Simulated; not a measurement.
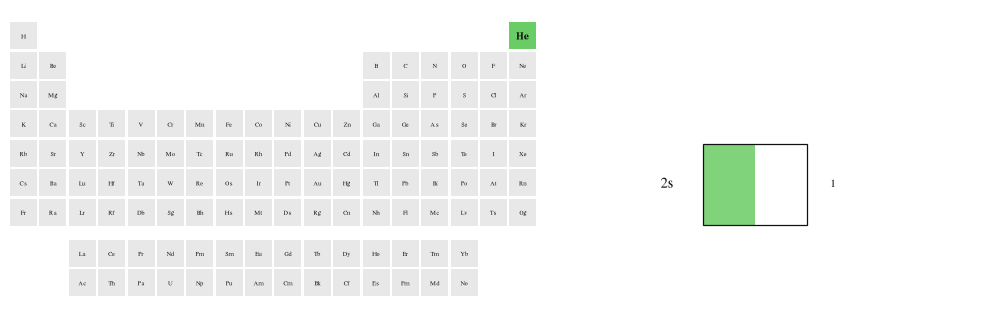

Left, the place of helium in the periodic table; right, the outer shells as the input fills them: a box for each of the 2l + 1 orbitals, shaded by the share of the shell that is filled, with the electron count at the right.

**He⁺: atomic calculation**

System: He⁺, configuration 2s1.
Method: scalar-relativistic Kohn-Sham, exchange-only B88, spin-polarised, spherical densities, finite nucleus (a radial solver).

## The input
```
Z 2
configuration 2s1
relativity scalar-relativistic
functional b88,
spin polarised
nucleus finite rms 1.6755 fm
c 137.035999084
```

Energies in input and log are in hartree, lengths in bohr (the nuclear radius in fm).

Hardware: 1 CPU thread, shared host.

The run was one of a batch that the task file lists, launched with:
```bash
python <driver script> task.json out
```

## Output
```
2s      1   1.0000          -0.40648818
Etot -0.5184062292607717
Ekin 0.5183408944521533
Encl -1.0182712386059594
Eh 0.15610911092915952
Exc -0.17458499603612515
err 0.006484112707723567
it 170
```

## What the run reported

| quantity | value |
| --- | --- |
| outcome | not converged |
| total energy | −0.518406 hartree |
| kinetic energy | 0.518341 hartree |
| electron–nucleus energy | −1.018271 hartree |
| Hartree energy | 0.156109 hartree |
| exchange–correlation energy | −0.174585 hartree |
| SCF iterations | 170 |
| wall time | 0.53 s |

## What went wrong

The run did not meet its convergence test in 170 iterations, so its last values are not results.
